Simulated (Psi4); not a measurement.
# BN (boron nitride) at UBHLYP/cc-pVTZ

Aim: the energy change on altering one bond length of BN (boron nitride) at UBHLYP/cc-pVTZ, from 2 runs. 

Program for the calculation: Psi4 1.11.

10 further runs of the same task are left out: 8 that didn't finish, 2 set aside as unsound or not needed.

### 1 The system as given

BN: 2 atoms, total charge 0, spin state triplet. SMILES: `B#N`. Geometry: relaxed at PBE0-D4/def2-TZVP.

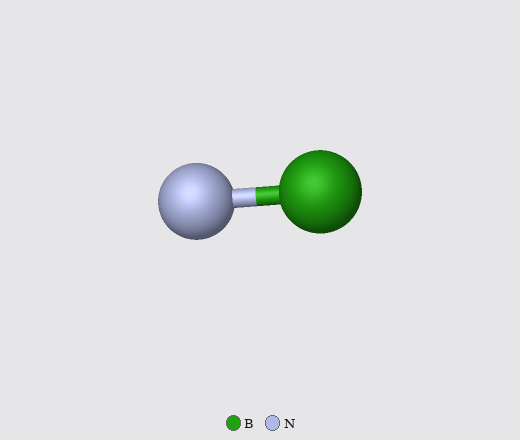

Viewed from a chosen angle; boron green, nitrogen light blue.

### 2 Energy and forces at UBHLYP/cc-pVTZ

The input, job.json:

```json
{
  "schema_name": "qcschema_input",
  "schema_version": 1,
  "molecule": {
    "schema_name": "qcschema_molecule",
    "schema_version": 2,
    "symbols": ["B", "N"],
    "geometry": [0.0, 0.0, -0.04444636, 0.0, 0.0, 2.44143167],
    "molecular_charge": 0,
    "molecular_multiplicity": 3,
    "fix_symmetry": "c1"
  },
  "driver": "gradient",
  "model": {
    "method": "bhhlyp",
    "basis": "cc-pVTZ"
  },
  "keywords": {
    "reference": "uks",
    "puream": true,
    "e_convergence": 1e-09,
    "d_convergence": 1e-08,
    "scf_type": "pk",
    "dft_radial_points": 99,
    "dft_spherical_points": 590,
    "maxiter": 100
  }
}
```

The run is started by

```
$ psi4 --qcschema job.json -n 1 --memory 2200MB
```

stdout:

```text
Psi4 1.11 release

gradient() will perform analytic gradient computation.

   => Loading Basis Set <=

    Name: CC-PVTZ
    Role: ORBITAL
    Keyword: BASIS

         ---------------------------------------------------------
                                   SCF
                              UKS Reference
                        1 Threads,   2098 MiB Core
         ---------------------------------------------------------

  ==> Geometry <==

    Molecular point group: c1
    Full point group: C_inf_v

    Geometry (in Bohr), charge = 0, multiplicity = 3:

       Center              X                  Y                   Z               Mass
    ------------   -----------------  -----------------  -----------------  -----------------
         B            0.000000000000     0.000000000000    -1.391708222273    11.009305360000
         N            0.000000000000     0.000000000000     1.094169807727    14.003074004430

  Running in c1 symmetry.

  Rotational constants: A = ************  B =      1.58054  C =      1.58054 [cm^-1]
  Rotational constants: A = ************  B =  47383.48582  C =  47383.48582 [MHz]
  Nuclear repulsion =   14.079532293062663

  Charge       = 0
  Multiplicity = 3
  Electrons    = 12
  Nalpha       = 7
  Nbeta        = 5

  ==> Algorithm <==

  SCF Algorithm Type is PK.
  DIIS enabled.
  MOM disabled.
  Fractional occupation disabled.
  Guess Type is SAD.
  Energy threshold   = 1.00e-09
  Density threshold  = 1.00e-08
  Integral threshold = 1.00e-12

  ==> Primary Basis <==

  Basis Set: CC-PVTZ
    Blend: CC-PVTZ
    Number of shells: 20
    Number of basis functions: 60
    Number of Cartesian functions: 70
    Spherical Harmonics?: true
    Max angular momentum: 3

  ==> DFT Potential <==

   => LibXC <=

    Version 7.1.2

   => Composite Functional: BHANDHLYP <=

    BHandHLYP Hyb-GGA Exchange-Correlation Functional

    Defined through Gaussian implementation.

    Deriv               =              1
    GGA                 =           TRUE
    Meta                =          FALSE

    Exchange Hybrid     =           TRUE
    MP2 Hybrid          =          FALSE

   => Exchange Functionals <=

    0.5000         Becke 88

   => Exact (HF) Exchange <=

    0.5000               HF

   => Correlation Functionals <=

    1.0000   Lee, Yang & Parr

   => LibXC Density Thresholds  <==

    XC_HYB_GGA_XC_BHANDHLYP:  1.00E-15

   => Molecular Quadrature <=

    Radial Scheme          =       TREUTLER
    Pruning Scheme         =           NONE
    Nuclear Scheme         =       TREUTLER

    Blocking Scheme        =         OCTREE
    BS radius alpha        =              1
    Pruning alpha          =              1
    Radial Points          =             99
    Spherical Points       =            590
    Total Points           =         112569
    Total Blocks           =            922
    Max Points             =            256
    Max Functions          =             60
    Weights Tolerance      =       1.00E-15

  ==> Integral Setup <==

  Using in-core PK algorithm.
   Calculation information:
      Number of atoms:                   2
      Number of AO shells:              20
      Number of primitives:             52
      Number of atomic orbitals:        70
      Number of basis functions:        60

      Integral cutoff                 1.00e-12
      Number of threads:                 1

  Performing in-core PK
  Using 3350730 doubles for integral storage.
  We computed 22155 shell quartets total.
  Whereas there are 22155 unique shell quartets.

  ==> DiskJK: Disk-Based J/K Matrices <==

    J tasked:                  Yes
    K tasked:                  Yes
    wK tasked:                  No
    Memory [MiB]:             1386
    Schwarz Cutoff:          1E-12

  Cached 100.0% of DFT collocation blocks in 0.183 [GiB].

  Minimum eigenvalue in the overlap matrix is 2.6629151246E-03.
  Reciprocal condition number of the overlap matrix is 6.5441850286E-04.
    Using symmetric orthogonalization.

  ==> Pre-Iterations <==

  SCF Guess: Superposition of Atomic Densities via on-the-fly atomic UHF (no occupation information).

   -------------------------
    Irrep   Nso     Nmo
   -------------------------
     A         60      60
   -------------------------
    Total      60      60
   -------------------------

  ==> Iterations <==

                        Total Energy        Delta E     RMS |[F,P]|

   @UKS iter SAD:   -78.60199415974952   -7.86020e+01   0.00000e+00
   @UKS iter   1:   -79.28547370506449   -6.83480e-01   8.05301e-03 ADIIS/DIIS
   @UKS iter   2:   -79.05849664715063    2.26977e-01   1.32802e-02 ADIIS/DIIS
   @UKS iter   3:   -79.39647080016613   -3.37974e-01   7.35372e-04 ADIIS/DIIS
   @UKS iter   4:   -79.39780293414438   -1.33213e-03   1.86024e-04 ADIIS/DIIS
   @UKS iter   5:   -79.39794556309991   -1.42629e-04   4.87455e-05 DIIS
   @UKS iter   6:   -79.39797032515224   -2.47621e-05   2.40526e-05 DIIS
   @UKS iter   7:   -79.39797710100387   -6.77585e-06   9.71407e-06 DIIS
   @UKS iter   8:   -79.39797857162023   -1.47062e-06   3.97352e-06 DIIS
   @UKS iter   9:   -79.39797884463884   -2.73019e-07   2.00969e-06 DIIS
   @UKS iter  10:   -79.39797894166789   -9.70290e-08   5.23877e-07 DIIS
   @UKS iter  11:   -79.39797894651669   -4.84880e-09   1.51896e-07 DIIS
   @UKS iter  12:   -79.39797894682808   -3.11388e-10   5.38767e-08 DIIS
   @UKS iter  13:   -79.39797894686961   -4.15383e-11   7.30589e-09 DIIS
  Energy and wave function converged.

  ==> Post-Iterations <==

   Electrons on quadrature grid:
      Nalpha   =    6.9999999928 ; deviation = -7.185e-09
      Nbeta    =    4.9999999926 ; deviation = -7.449e-09
      Ntotal   =   11.9999999854 ; deviation = -1.463e-08

   @Spin Contamination Metric:   4.281950950E-03
   @S^2 Expected:                2.000000000E+00
   @S^2 Observed:                2.004281951E+00
   @S   Expected:                1.000000000E+00
   @S   Observed:                1.000000000E+00

    Orbital Energies [Eh]
    ---------------------

    Alpha Occupied:

       1A    -14.845650     2A     -7.180106     3A     -0.968467
       4A     -0.483531     5A     -0.427862     6A     -0.391805
       7A     -0.377666

    Alpha Virtual:

       8A      0.005900     9A      0.027583    10A      0.128566
      11A      0.189057    12A      0.211649    13A      0.219201
      14A      0.418283    15A      0.421543    16A      0.428517
      17A      0.534351    18A      0.558339    19A      0.571103
      20A      0.574791    21A      0.603055    22A      0.906249
      23A      0.956572    24A      1.158677    25A      1.159319
      26A      1.294218    27A      1.298716    28A      1.311557
      29A      1.430495    30A      1.458784    31A      1.746334
      32A      1.746492    33A      1.779565    34A      1.836494
      35A      1.836508    36A      1.902147    37A      1.916719
      38A      1.934873    39A      1.935643    40A      2.189565
      41A      2.348101    42A      2.372136    43A      2.381958
      44A      3.224081    45A      3.266931    46A      3.459500
      47A      4.023635    48A      4.023847    49A      4.273198
      50A      4.273431    51A      4.649101    52A      4.661784
      53A      4.683789    54A      4.684172    55A      4.688279
      56A      5.100108    57A      5.132972    58A      5.258016
      59A      5.337319    60A      8.724383

    Beta Occupied:

       1A    -14.827341     2A     -7.160868     3A     -0.885377
       4A     -0.419470     5A     -0.360082

    Beta Virtual:

       6A     -0.134150     7A     -0.125086     8A      0.054016
       9A      0.089576    10A      0.137296    11A      0.229835
      12A      0.230974    13A      0.240521    14A      0.437438
      15A      0.437731    16A      0.467537    17A      0.548186
      18A      0.585699    19A      0.586086    20A      0.609300
      21A      0.632857    22A      0.929548    23A      0.990438
      24A      1.196365    25A      1.197274    26A      1.317295
      27A      1.319301    28A      1.339220    29A      1.472961
      30A      1.479201    31A      1.764156    32A      1.764538
      33A      1.824233    34A      1.865262    35A      1.866162
      36A      1.962573    37A      1.964071    38A      1.964205
      39A      1.965928    40A      2.230362    41A      2.386871
      42A      2.391297    43A      2.416137    44A      3.277580
      45A      3.289396    46A      3.489067    47A      4.063169
      48A      4.063763    49A      4.311342    50A      4.312897
      51A      4.693362    52A      4.705808    53A      4.713982
      54A      4.731573    55A      4.734202    56A      5.143644
      57A      5.144849    58A      5.284498    59A      5.354516
      60A      8.751134

    Final Occupation by Irrep:
              A
    DOCC [     5 ]
    SOCC [     2 ]
    NA   [     7 ]
    NB   [     5 ]

  @UKS Final Energy:   -79.39797894686961

   => Energetics <=

    Nuclear Repulsion Energy =             14.0795322930626625
    One-Electron Energy =                -134.5933527934869289
    Two-Electron Energy =                  46.7088805774400981
    DFT Exchange-Correlation Energy =      -5.5930390238854502
    Empirical Dispersion Energy =           0.0000000000000000
    VV10 Nonlocal Energy =                  0.0000000000000000
    Total Energy =                        -79.3979789468696140

  UHF NO Occupations:
  HONO-2 :    5  A 1.9991670
  HONO-1 :    7  A 1.0000000
  HONO-0 :    6  A 1.0000000
  LUNO+0 :    8  A 0.0008330
  LUNO+1 :    9  A 0.0006609
  LUNO+2 :   10  A 0.0006471
  LUNO+3 :   11  A 0.0000004

Computation Completed

Properties will be evaluated at   0.000000,   0.000000,   0.000000 [a0]

Properties computed using the SCF density matrix

 Multipole Moments:

 ------------------------------------------------------------------------------------
     Multipole            Electronic (a.u.)      Nuclear  (a.u.)        Total (a.u.)
 ------------------------------------------------------------------------------------

 L = 1.  Multiply by 2.5417464519 to convert [e a0] to [Debye]
 Dipole X            :         -0.0000000            0.0000000           -0.0000000
 Dipole Y            :          0.0000000            0.0000000            0.0000000
 Dipole Z            :         -1.6208918            0.7006475           -0.9202443
 Magnitude           :                                                    0.9202443

 ------------------------------------------------------------------------------------

	total time  =         13 seconds =       0.22 minutes

         ------------------------------------------------------------
                                   SCF GRAD
         ------------------------------------------------------------

  ==> Geometry <==

    Molecular point group: c1
    Full point group: C_inf_v

    Geometry (in Bohr), charge = 0, multiplicity = 3:

       Center              X                  Y                   Z               Mass
    ------------   -----------------  -----------------  -----------------  -----------------
         B            0.000000000000     0.000000000000    -1.391708222273    11.009305360000
         N            0.000000000000     0.000000000000     1.094169807727    14.003074004430

  Nuclear repulsion =   14.079532293062663

  ==> Basis Set <==

  Basis Set: CC-PVTZ
    Blend: CC-PVTZ
    Number of shells: 20
    Number of basis functions: 60
    Number of Cartesian functions: 70
    Spherical Harmonics?: true
    Max angular momentum: 3

  ==> DirectJKGrad: Integral-Direct SCF Gradients <==

    Gradient:                    1
    J tasked:                  Yes
    K tasked:                  Yes
    wK tasked:                  No
    Integrals threads:           1
    Schwarz Cutoff:          1E-12

  ==> DFT Potential <==

   => LibXC <=

    Version 7.1.2

   => Composite Functional: BHANDHLYP <=

    BHandHLYP Hyb-GGA Exchange-Correlation Functional

    Defined through Gaussian implementation.

    Deriv               =              1
    GGA                 =           TRUE
    Meta                =          FALSE

    Exchange Hybrid     =           TRUE
    MP2 Hybrid          =          FALSE

   => Exchange Functionals <=

    0.5000         Becke 88

   => Exact (HF) Exchange <=

    0.5000               HF

   => Correlation Functionals <=

    1.0000   Lee, Yang & Parr

   => LibXC Density Thresholds  <==

    XC_HYB_GGA_XC_BHANDHLYP:  1.00E-15

   => Molecular Quadrature <=

    Radial Scheme          =       TREUTLER
    Pruning Scheme         =           NONE
    Nuclear Scheme         =       TREUTLER

    Blocking Scheme        =         OCTREE
    BS radius alpha        =              1
    Pruning alpha          =              1
    Radial Points          =             99
    Spherical Points       =            590
    Total Points           =         112569
    Total Blocks           =            922
    Max Points             =            256
    Max Functions          =             60
    Weights Tolerance      =       1.00E-15

  -Total Gradient:
     Atom            X                  Y                   Z
    ------   -----------------  -----------------  -----------------
       1        0.000000000000     0.000000000000    -0.015312773901
       2       -0.000000000000    -0.000000000000     0.015312609772

	total time  =          4 seconds =       0.07 minutes

    Psi4 run time: 0:00:17.98
```

The result, in JSON:

```text
{
 "driver": "gradient",
 "model": {
  "method": "bhhlyp",
  "basis": "cc-pVTZ"
 },
 "success": true,
 "return_result": [3.028746830016122e-14, 1.7675062845891935e-14, -0.015312773900846954, -4.3396302100225314e-14, -2.728765908460536e-14, 0.015312609772272778],
 "properties": {
  "calcinfo_nbasis": 60,
  "calcinfo_nmo": 60,
  "calcinfo_nalpha": 7,
  "calcinfo_nbeta": 5,
  "calcinfo_natom": 2,
  "nuclear_repulsion_energy": 14.079532293062663,
  "return_energy": -79.39797894686961,
  "return_gradient": [3.028746830016122e-14, 1.7675062845891935e-14, -0.015312773900846954, -4.3396302100225314e-14, -2.728765908460536e-14, 0.015312609772272778],
  "scf_one_electron_energy": -134.59335279348693,
  "scf_two_electron_energy": 46.7088805774401,
  "scf_xc_energy": -5.59303902388545,
  "scf_dipole_moment": [-5.832333531989726e-15, 3.8010059132600487e-16, -0.9202442507248274],
  "scf_total_energy": -79.39797894686961,
  "scf_total_gradient": [3.028746830016122e-14, 1.7675062845891935e-14, -0.015312773900846954, -4.3396302100225314e-14, -2.728765908460536e-14, 0.015312609772272778],
  "scf_iterations": 13
 }
}
```

Wall time 22 s (1 thread of Intel Xeon at 2.50GHz (Skylake/Cascade Lake), shared host); peak memory 0.45 GiB.

[end of part 1 of 2]
